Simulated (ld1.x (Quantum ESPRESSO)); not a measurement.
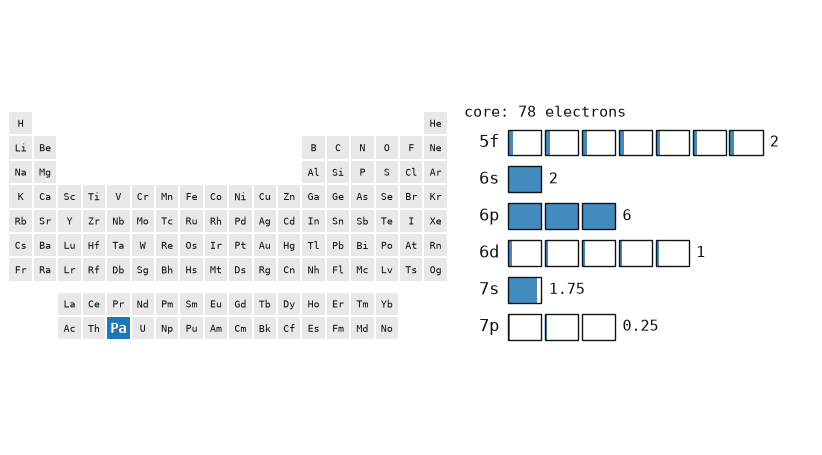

Fig. 1: Left, the place of protactinium in the periodic table; right, the valence shells of the reference configuration: a box for each of the 2l + 1 orbitals, shaded by the share of the shell that is filled, with the electron count at the right. The shells are those of the unaltered input.

## Pa: pseudopotential generation

System: protactinium (Pa, Z = 91), core [Xe] 4f14 5d10, reference valence 5f2 6s2 6p6 6d1 7s1.75 7p0.25, valence charge 13. (This line and the method describe the unaltered input from which the odd one was made.)
Method: ultrasoft potential, LDA (PZ), scalar-relativistic, made with ld1.x (Quantum ESPRESSO) 7.5.

Input:
```
 &input
   title='Pa', zed=91., rel=1, dft='PZ', iswitch=3,
   config='[Rn] 5f2 6d1 7s1.75 7p0.25',
   nld=4, rlderiv=4.00, eminld=-5.0, emaxld=5.0, deld=0.02
 /
 &inputp
   pseudotype=3, tm=.false., lloc=-1, rcloc=1.45,
   nlcc=.true., new_core_ps=.true., rcore=0.75,
   which_augfun='PSQ', rmatch_augfun=1.05,
   file_pseudopw='Pa.UPF', file_wfcaegen='ae.wfc', file_wfcncgen='nc.wfc', file_beta='beta', file_chi='chi', file_wfcusgen='us.wfc'
 /
8
6S  1  0   2.00   0.00  2.15  2.95  0.0
7S  2  0   1.75   0.00  2.15  2.95  0.0
6P  2  1   6.00   0.00  2.85  3.45  0.0
7P  3  1   0.25   0.00  2.85  3.45  0.0
6D  3  2   1.00   0.00  2.70  3.70  0.0
6D  3  2   0.00   0.95  2.70  3.70  0.0
5F  4  3   2.00   0.00  1.00  1.20  0.0
5F  4  3   0.00   0.70  1.00  1.20  0.0
 &test
   configts(1)='5f2 6s2 6p6 6d1 7s1.75 7p0.25'
 /
```

Hardware: 1 CPU thread, shared host.

Run as:
```bash
ld1.x < Pa.in > Pa.out
```

Output:
```
     Program LD1 v.7.5
     --------------------------- All-electron run ----------------------------

     Pa
     scalar relativistic calculation

     atomic number is 91.00
     dft =PZ   lsd =0 sic =0 latt =0  beta=0.20 tr2=1.0E-14
     Exchange-correlation= PZ
                           (   1   1   0   0   0   0   0)
     mesh =1291 r(mesh) = 100.90107 a.u. xmin = -7.00 dx = 0.01250
     1 Ry =  13.60569312 eV, c = 137.03599908

     n l     nl                  e(Ry)          e(Ha)          e(eV)
     1 0     1S 1( 2.00)     -8303.1961     -4151.5981   -112970.7384
     2 0     2S 1( 2.00)     -1546.0867      -773.0433    -21035.5809
     2 1     2P 1( 6.00)     -1288.9482      -644.4741    -17537.0334
     3 0     3S 1( 2.00)      -388.8304      -194.4152     -5290.3075
     3 1     3P 1( 6.00)      -317.2942      -158.6471     -4317.0073
     4 0     4S 1( 2.00)       -98.2835       -49.1417     -1337.2148
     4 1     4P 1( 6.00)       -74.9135       -37.4567     -1019.2501
     3 2     3D 1(10.00)      -254.2904      -127.1452     -3459.7965
     5 0     5S 1( 2.00)       -21.6886       -10.8443      -295.0883
     5 1     5P 1( 6.00)       -14.4956        -7.2478      -197.2225
     4 2     4D 1(10.00)       -51.0906       -25.5453      -695.1231
     6 0     6S 1( 2.00)        -3.3996        -1.6998       -46.2542
     5 2     5D 1(10.00)        -6.8712        -3.4356       -93.4871
     4 3     4F 1(14.00)       -25.6899       -12.8450      -349.5295
     6 1     6P 1( 6.00)        -1.6811        -0.8406       -22.8727
     5 3     5F 1( 2.00)        -0.2085        -0.1043        -2.8372
     6 2     6D 1( 1.00)        -0.2044        -0.1022        -2.7815
     7 0     7S 1( 1.75)        -0.3345        -0.1672        -4.5505
     7 1     7P 1( 0.25)        -0.1046        -0.0523        -1.4237

     final scf error:  3.1E-15 reached in  28 iterations

     Etot =  -54384.479435 Ry,  -27192.239717 Ha, -739938.537840 eV

     Ekin =   63734.388381 Ry,   31867.194190 Ha,  867150.529690 eV
     Encl = -137509.376063 Ry,  -68754.688031 Ha,-1870910.372247 eV
     Eh   =   20288.782008 Ry,   10144.391004 Ha,  276042.941844 eV
     Exc  =    -898.273761 Ry,    -449.136880 Ha,  -12221.637127 eV

     normalization and overlap integrals

     s(1S/1S) =  1.000000  <r> =   0.0139  <r2> =    0.0003  r(max) =   0.0082
     s(2S/2S) =  1.000000  <r> =   0.0582  <r2> =    0.0040  r(max) =   0.0492
     s(2P/2P) =  1.000000  <r> =   0.0541  <r2> =    0.0036  r(max) =   0.0419
     s(3S/3S) =  1.000000  <r> =   0.1503  <r2> =    0.0259  r(max) =   0.1390
     s(3P/3P) =  1.000000  <r> =   0.1543  <r2> =    0.0276  r(max) =   0.1407
     s(4S/4S) =  1.000000  <r> =   0.3260  <r2> =    0.1199  r(max) =   0.3093
     s(4P/4P) =  1.000000  <r> =   0.3509  <r2> =    0.1398  r(max) =   0.3293
     s(3D/3D) =  1.000000  <r> =   0.1403  <r2> =    0.0230  r(max) =   0.1152
     s(5S/5S) =  1.000000  <r> =   0.6814  <r2> =    0.5189  r(max) =   0.6467
     s(5P/5P) =  1.000000  <r> =   0.7679  <r2> =    0.6618  r(max) =   0.7147
     s(4D/4D) =  1.000000  <r> =   0.3644  <r2> =    0.1528  r(max) =   0.3334
     s(6S/6S) =  1.000000  <r> =   1.5067  <r2> =    2.5359  r(max) =   1.3863
     s(5D/5D) =  1.000000  <r> =   0.9070  <r2> =    0.9345  r(max) =   0.8201
     s(4F/4F) =  1.000000  <r> =   0.3623  <r2> =    0.1539  r(max) =   0.2906
     s(6P/6P) =  1.000000  <r> =   1.8632  <r2> =    3.9102  r(max) =   1.6514
     s(5F/5F) =  1.000000  <r> =   1.6083  <r2> =    3.3325  r(max) =   1.1070
     s(6D/6D) =  1.000000  <r> =   3.2865  <r2> =   12.8941  r(max) =   2.4636
     s(7S/7S) =  1.000000  <r> =   4.0797  <r2> =   18.8001  r(max) =   3.4961
     s(7P/7P) =  1.000000  <r> =   6.0060  <r2> =   41.2589  r(max) =   5.0236

     ------------------------ End of All-electron run ------------------------

     --------------------- Generating US pseudopotential ---------------------

      Generating local potential from pseudized AE potential:
      Matching radius rcloc =   1.4500

      Local pseudo, rcloc= 1.439 Estimated cut-off energy=    12.03 Ry

      Computing core charge for nlcc:

       r > 0.75 : true rho core
      Core charge pseudized with two Bessel functions
      Integrated core pseudo-charge :  27.96
      Wfc-us  6S rcutus= 2.972  Estimated cut-off energy=     6.67 Ry
      Wfc-us  7S rcutus= 2.972  Estimated cut-off energy=    13.54 Ry
      Wfc-us  6P rcutus= 3.453  Estimated cut-off energy=     7.44 Ry
      Wfc-us  7P rcutus= 3.453  Estimated cut-off energy=    13.91 Ry
      Wfc-us  6D rcutus= 3.722  Estimated cut-off energy=     8.35 Ry
      Wfc-us  6D rcutus= 3.722  Estimated cut-off energy=    15.40 Ry
      Wfc-us  5F rcutus= 1.208  Estimated cut-off energy=   104.94 Ry
      Wfc-us  5F rcutus= 1.208  Estimated cut-off energy=   107.00 Ry

     Q pseudized with Bessel functions
     Expected ecutrho=     508.6005 due to l1=  3   l2=  3

     ------------------- End of pseudopotential generation -------------------

     --------------------------- All-electron run ----------------------------

     Pa
     scalar relativistic calculation

     atomic number is 91.00
     dft =PZ   lsd =0 sic =0 latt =0  beta=0.20 tr2=1.0E-14
     Exchange-correlation= PZ
                           (   1   1   0   0   0   0   0)
     mesh =1291 r(mesh) = 100.90107 a.u. xmin = -7.00 dx = 0.01250
     1 Ry =  13.60569312 eV, c = 137.03599908

     n l     nl                  e(Ry)          e(Ha)          e(eV)
     1 0     1S 1( 2.00)     -8303.1961     -4151.5981   -112970.7384
     2 0     2S 1( 2.00)     -1546.0867      -773.0433    -21035.5809
     2 1     2P 1( 6.00)     -1288.9482      -644.4741    -17537.0334
     3 0     3S 1( 2.00)      -388.8304      -194.4152     -5290.3075
     3 1     3P 1( 6.00)      -317.2942      -158.6471     -4317.0073
     4 0     4S 1( 2.00)       -98.2835       -49.1417     -1337.2148
     4 1     4P 1( 6.00)       -74.9135       -37.4567     -1019.2501
     3 2     3D 1(10.00)      -254.2904      -127.1452     -3459.7965
     5 0     5S 1( 2.00)       -21.6886       -10.8443      -295.0883
     5 1     5P 1( 6.00)       -14.4956        -7.2478      -197.2225
     4 2     4D 1(10.00)       -51.0906       -25.5453      -695.1231
     6 0     6S 1( 2.00)        -3.3996        -1.6998       -46.2542
     5 2     5D 1(10.00)        -6.8712        -3.4356       -93.4871
     4 3     4F 1(14.00)       -25.6899       -12.8450      -349.5295
     6 1     6P 1( 6.00)        -1.6811        -0.8406       -22.8727
     5 3     5F 1( 2.00)        -0.2085        -0.1043        -2.8372
     6 2     6D 1( 1.00)        -0.2044        -0.1022        -2.7815
     7 0     7S 1( 1.75)        -0.3345        -0.1672        -4.5505
     7 1     7P 1( 0.25)        -0.1046        -0.0523        -1.4237

     final scf error:  3.1E-15 reached in  28 iterations

     Etot =  -54384.479435 Ry,  -27192.239717 Ha, -739938.537840 eV

     Ekin =   63734.388381 Ry,   31867.194190 Ha,  867150.529690 eV
     Encl = -137509.376063 Ry,  -68754.688031 Ha,-1870910.372247 eV
     Eh   =   20288.782008 Ry,   10144.391004 Ha,  276042.941844 eV
     Exc  =    -898.273761 Ry,    -449.136880 Ha,  -12221.637127 eV

     normalization and overlap integrals

     s(1S/1S) =  1.000000  <r> =   0.0139  <r2> =    0.0003  r(max) =   0.0082
     s(2S/2S) =  1.000000  <r> =   0.0582  <r2> =    0.0040  r(max) =   0.0492
     s(2P/2P) =  1.000000  <r> =   0.0541  <r2> =    0.0036  r(max) =   0.0419
     s(3S/3S) =  1.000000  <r> =   0.1503  <r2> =    0.0259  r(max) =   0.1390
     s(3P/3P) =  1.000000  <r> =   0.1543  <r2> =    0.0276  r(max) =   0.1407
     s(4S/4S) =  1.000000  <r> =   0.3260  <r2> =    0.1199  r(max) =   0.3093
     s(4P/4P) =  1.000000  <r> =   0.3509  <r2> =    0.1398  r(max) =   0.3293
     s(3D/3D) =  1.000000  <r> =   0.1403  <r2> =    0.0230  r(max) =   0.1152
     s(5S/5S) =  1.000000  <r> =   0.6814  <r2> =    0.5189  r(max) =   0.6467
     s(5P/5P) =  1.000000  <r> =   0.7679  <r2> =    0.6618  r(max) =   0.7147
     s(4D/4D) =  1.000000  <r> =   0.3644  <r2> =    0.1528  r(max) =   0.3334
     s(6S/6S) =  1.000000  <r> =   1.5067  <r2> =    2.5359  r(max) =   1.3863
     s(5D/5D) =  1.000000  <r> =   0.9070  <r2> =    0.9345  r(max) =   0.8201
     s(4F/4F) =  1.000000  <r> =   0.3623  <r2> =    0.1539  r(max) =   0.2906
     s(6P/6P) =  1.000000  <r> =   1.8632  <r2> =    3.9102  r(max) =   1.6514
     s(5F/5F) =  1.000000  <r> =   1.6083  <r2> =    3.3325  r(max) =   1.1070
     s(6D/6D) =  1.000000  <r> =   3.2865  <r2> =   12.8941  r(max) =   2.4636
     s(7S/7S) =  1.000000  <r> =   4.0797  <r2> =   18.8001  r(max) =   3.4961
     s(7P/7P) =  1.000000  <r> =   6.0060  <r2> =   41.2589  r(max) =   5.0236

     ------------------------ End of All-electron run ------------------------

     Computing logarithmic derivative in   3.98649
     Message from routine compute phi:
     negative determinant

      ld=   2.519371 f2ae -0.485575 faenor  0.055315
     Message from routine compute phi:
     negative determinant

      ld=   1.576414 f2ae  0.161696 faenor  0.038717
     Computing logarithmic derivative in   3.98649
     Computing the partial wave expansion
     R is outside the sphere for l=    0 j= 0.00
     R is outside the sphere for l=    0 j= 0.00
     R is outside the sphere for l=    1 j= 0.00
     R is outside the sphere for l=    1 j= 0.00
     R is outside the sphere for l=    2 j= 0.00
     R is outside the sphere for l=    2 j= 0.00
     R is outside the sphere for l=    3 j= 0.00
     R is outside the sphere for l=    3 j= 0.00

     ---------------------- Testing the pseudopotential ----------------------

     Pa
     scalar relativistic calculation

     atomic number is 91.00   valence charge is 13.00
     dft =PZ   lsd =0 sic =0 latt =0  beta=0.20 tr2=1.0E-14
     mesh =1291 r(mesh) = 100.90107 xmin = -7.00 dx = 0.01250

     n l     nl             e AE (Ry)        e PS (Ry)    De AE-PS (Ry)
     4 3     5F   1( 2.00)       -0.20853       -0.20847       -0.00006
     1 0     6S   1( 2.00)       -3.39962       -3.39957       -0.00005
     2 1     6P   1( 6.00)       -1.68111       -1.68110       -0.00001
     3 2     6D   1( 1.00)       -0.20444       -0.20443       -0.00001
     2 0     7S   1( 1.75)       -0.33445       -0.33445       -0.00000
     3 1     7P   1( 0.25)       -0.10464       -0.10464       -0.00000

     eps = 6.4E-15  iter =  6

     Etot =  -54384.479435 Ry,  -27192.239717 Ha, -739938.537840 eV
     Etotps =  -165.867804 Ry,     -82.933902 Ha,   -2256.746445 eV

     Ekin =      31.028410 Ry,      15.514205 Ha,     422.163029 eV
     Encl =    -200.529116 Ry,    -100.264558 Ha,   -2728.337609 eV
     Ehrt =      71.410202 Ry,      35.705101 Ha,     971.585290 eV
     Ecxc =     -94.121738 Ry,     -47.060869 Ha,   -1280.591489 eV
     (Ecc =     -78.451187 Ry,     -39.225594 Ha,   -1067.382776 eV)
     Epseu=      26.344438 Ry,      13.172219 Ha,     358.434334 eV

     ---------------------- End of pseudopotential test ----------------------
```

Outcome:

- outcome: generated
- wall time: 1.3 s

What is odd here:

This input holds a deliberate oddity: tm switched. The program ran to the end. The all-electron atom is untouched: its total energy equals that from the unaltered input (−54384.4794 Ry). The pseudo-atom's energy and levels in the reference configuration are also those from the unaltered input, so the oddity leaves no trace there. The pseudo-atom meets the occupied all-electron levels that the test lists within 0.00006 Ry. No test for ghost states or cutoffs was run on this potential, so its soundness isn't shown.
